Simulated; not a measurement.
Geometry relaxation, with input and output: SiH₂Cl

- system: SiH₂Cl, multiplicity 2
- method: PBE0/def2-SVP, UKS

Figures and captions count atoms from 1; the log counts them from 0 in places.

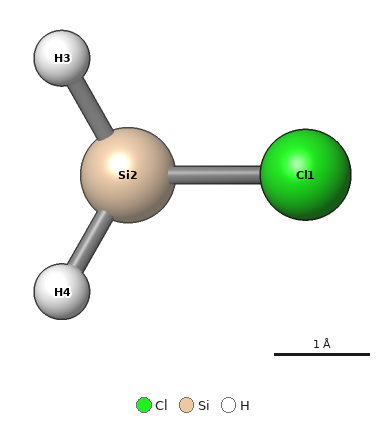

*The starting structure (ball-and-stick view, seen at a tilt; atoms are numbered from 1 in the order of the input).*

Summary

- outcome: converged
- total energy: −750.368520 hartree
- basis functions: 46
- largest force: 0.006 eV/Å
- ⟨S²⟩: 0.752
- SCF solution under orbital rotations: stable
- dipole moment: 1.28 D
- hardware: 1 thread of Arm Neoverse V2, 112 GiB of memory available, shared host
- wall time: 6.3 s
- peak memory: 0.11 GiB

The input
```yaml
crystal:
  periodic: [false, false, false]
  atoms:
    - symbol: Cl
      position_ang: [-1.036100, -0.393400, 1.609300]
    - symbol: Si
      position_ang: [0.136800, -0.071700, -0.028900]
    - symbol: H
      position_ang: [0.352000, -1.362200, -0.711200]
    - symbol: H
      position_ang: [1.396500, 0.556600, 0.413400]
basis:
  gaussian: {orbitals: def2-SVP}
magnetization: {spin_polarized: true, initial_magnetization: 1}
hamiltonian: {xc: pbe0}
relax: {}
```

Launch command:
```bash
dft run input.yaml --threads 1 --pin off --max-ram 3480MiB --events-out events.jsonl --progress --plain --runs-dir runs
```

The program's output
```
The last accepted step is kept in runs//last_step.txt (removed where the run ends without a failure and the disk answers)
Functional definition: PBE0
  name "PBE0"
  parameter a = 0.25
  parameter kappa = 0.804
  parameter beta = 0.06672455060314922
  exchange = (1 - a)*pbe_x(kappa = kappa, mu = beta*pi^2/3) + a*exact_x
  correlation = pbe_c(beta = beta)
454 factors; integrals over basis functions are off by at most 1.2e-4 eV
mean field evaluation 1: about -20418.3057 eV, gradient 5.8e0 eV
mean field evaluation 2: about -20418.4976 eV, gradient 3.0e0 eV
mean field evaluation 4: about -20418.5500 eV, gradient 2.2e-1 eV
mean field evaluation 8: about -20418.5505 eV, gradient 4.5e-3 eV
mean field -20418.55049893 eV, -750.3678906449 hartree, gradient 2.9e-5 eV, S^2 0.751650; 0 other end points of the search recorded, 0 dependent functions left out
the calculation of the forces begins
reference -20418.55051837 eV, -750.3678913596 hartree; 17, 16 occupied and 29, 30 virtual orbitals, 454 factors
relax step   1: F+E_penalty+E_count = -20418.55049893 eV  Δ(F+E_penalty+E_count) = +0.000e0 eV  max|allowed force component| = 4.692e-1 eV/Å  Δτ_max = 0.0000 Å  (24 SCF iters, accepted)
these checks for a lower state are left out or cut short: starts, cluster_reference, orbital_swaps, neighbouring_geometries, increment
454 factors; integrals over basis functions are off by at most 1.3e-4 eV
mean field evaluation 16: about -20418.5600 eV, gradient 1.2e0 eV
mean field -20418.56625961 eV, -750.3684698394 hartree, gradient 1.2e-5 eV, S^2 0.751651; 0 other end points of the search recorded, 0 dependent functions left out
the calculation of the forces begins
reference -20418.56627918 eV, -750.3684705587 hartree; 17, 16 occupied and 29, 30 virtual orbitals, 454 factors
relax step   2: F+E_penalty+E_count = -20418.56625961 eV  Δ(F+E_penalty+E_count) = -1.576e-2 eV  max|allowed force component| = 1.443e-1 eV/Å  Δτ_max = 0.0423 Å  (25 SCF iters, accepted)
these checks for a lower state are left out or cut short: starts, cluster_reference, orbital_swaps, neighbouring_geometries, increment
454 factors; integrals over basis functions are off by at most 1.3e-4 eV
mean field -20418.56758911 eV, -750.3685186974 hartree, gradient 1.1e-5 eV, S^2 0.751637; 0 other end points of the search recorded, 0 dependent functions left out
the calculation of the forces begins
reference -20418.56760861 eV, -750.3685194143 hartree; 17, 16 occupied and 29, 30 virtual orbitals, 454 factors
relax step   3: F+E_penalty+E_count = -20418.56758911 eV  Δ(F+E_penalty+E_count) = -1.329e-3 eV  max|allowed force component| = 2.600e-2 eV/Å  Δτ_max = 0.0100 Å  (24 SCF iters, accepted)
these checks for a lower state are left out or cut short: starts, cluster_reference, orbital_swaps, neighbouring_geometries, increment
454 factors; integrals over basis functions are off by at most 1.3e-4 eV
mean field -20418.56761436 eV, -750.3685196255 hartree, gradient 2.3e-5 eV, S^2 0.751637; 0 other end points of the search recorded, 0 dependent functions left out
the calculation of the forces begins
reference -20418.56763388 eV, -750.3685203427 hartree; 17, 16 occupied and 29, 30 virtual orbitals, 454 factors
relax step   4: F+E_penalty+E_count = -20418.56761436 eV  Δ(F+E_penalty+E_count) = -2.526e-5 eV  max|allowed force component| = 4.010e-3 eV/Å  Δτ_max = 0.0014 Å  (19 SCF iters, accepted)
454 factors; integrals over basis functions are off by at most 1.3e-4 eV
mean field evaluation 32: about -20418.3141 eV, gradient 5.9e0 eV
```

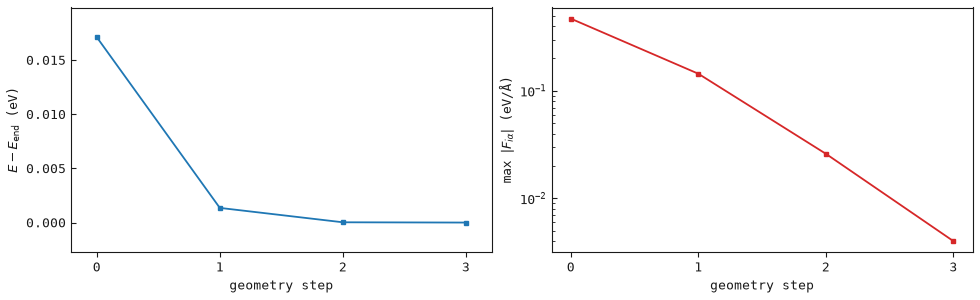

*Progress of the relaxation, step by step (the first geometry is step 0 here and step 1 in the log).*

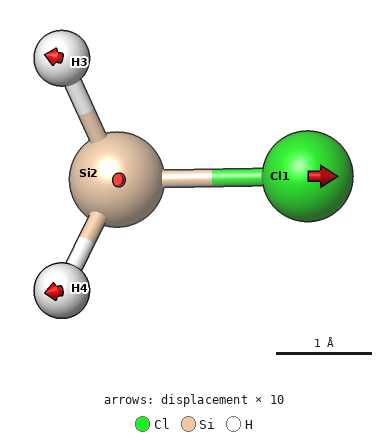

*The starting structure with the displacements as red arrows, magnified 10 times (ball-and-stick view, seen on its broad side). The two geometries are laid on each other by the best rigid fit.*

After 3 geometry steps the energy has fallen by 0.017 eV. Largest force component: 0.47 eV/Å at the start, 0.004 eV/Å at the end. The largest move after the best rigid fit is that of Cl1, 0.033 Å. Largest moves by element: Cl 0.033 Å, H 0.021 Å, Si 0.013 Å. Distances before and after: Cl1–Si2 2.040 → 2.070 Å, Si2–H3 1.476 → 1.495 Å. (Atoms are counted from 1 in the order of the input.)

```
mean field -20418.56761436 eV, -750.3685196255 hartree, gradient 2.3e-5 eV, S^2 0.751637; 1 other end points of the search recorded, 0 dependent functions left out
the calculation of the forces begins
reference -20418.56763388 eV, -750.3685203427 hartree; 17, 16 occupied and 29, 30 virtual orbitals, 454 factors
Total energy: -20418.56763388 eV, -750.3685203427 hartree
Atom 0 at    -1.059622    -0.394205     1.632534 Å, force     0.002129     0.000760    -0.003273 eV/Å
Atom 1 at     0.126124    -0.064437    -0.031386 Å, force    -0.003863    -0.000247     0.004010 eV/Å
Atom 2 at     0.367724    -1.367961    -0.723064 Å, force     0.000971    -0.000066    -0.000257 eV/Å
Atom 3 at     1.414973     0.555903     0.404515 Å, force     0.000764    -0.000447    -0.000480 eV/Å
Dipole moment:     0.157484     0.038207    -0.211453 e Å
```

Trajectory as extended XYZ (Å, eV, eV/Å), 4 frames, from step=1 to step=4
```
4
Properties=species:S:1:pos:R:3:forces:R:3 step=1 energy=-20418.55050
Cl   -1.0361   -0.3934    1.6093   -0.3582  -0.0800   0.4692
Si    0.1368   -0.0717   -0.0289   -0.1083   0.2605  -0.3440
H     0.3520   -1.3622   -0.7112    0.1236  -0.2916  -0.1807
H     1.3965    0.5566    0.4134    0.3429   0.1112   0.0554
4
Properties=species:S:1:pos:R:3:forces:R:3 step=2 energy=-20418.56626
Cl   -1.0677   -0.3927    1.6374    0.0747  -0.0011  -0.0674
Si    0.1288   -0.0694   -0.0253   -0.1443   0.0649   0.0233
H     0.3730   -1.3615   -0.7257   -0.0013  -0.0982  -0.0168
H     1.4151    0.5529    0.3963    0.0709   0.0345   0.0610
4
Properties=species:S:1:pos:R:3:forces:R:3 step=3 energy=-20418.56759
Cl   -1.0592   -0.3945    1.6326    0.0085   0.0053  -0.0169
Si    0.1262   -0.0638   -0.0326   -0.0172  -0.0059   0.0260
H     0.3675   -1.3680   -0.7224    0.0025  -0.0030  -0.0065
H     1.4146    0.5556    0.4050    0.0061   0.0036  -0.0026
4
Properties=species:S:1:pos:R:3:forces:R:3 step=4 energy=-20418.56761
Cl   -1.0596   -0.3942    1.6325    0.0021   0.0008  -0.0033
Si    0.1261   -0.0644   -0.0314   -0.0039  -0.0002   0.0040
H     0.3677   -1.3680   -0.7231    0.0010  -0.0001  -0.0003
H     1.4150    0.5559    0.4045    0.0008  -0.0004  -0.0005
```

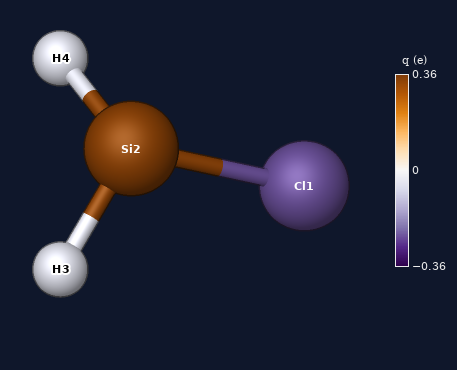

*Mulliken charges, as the colour of each atom (ball-and-stick view, seen at a tilt; atoms are numbered from 1 in the order of the input).*

By element: Cl −0.25, Si +0.34 and H −0.05 e.
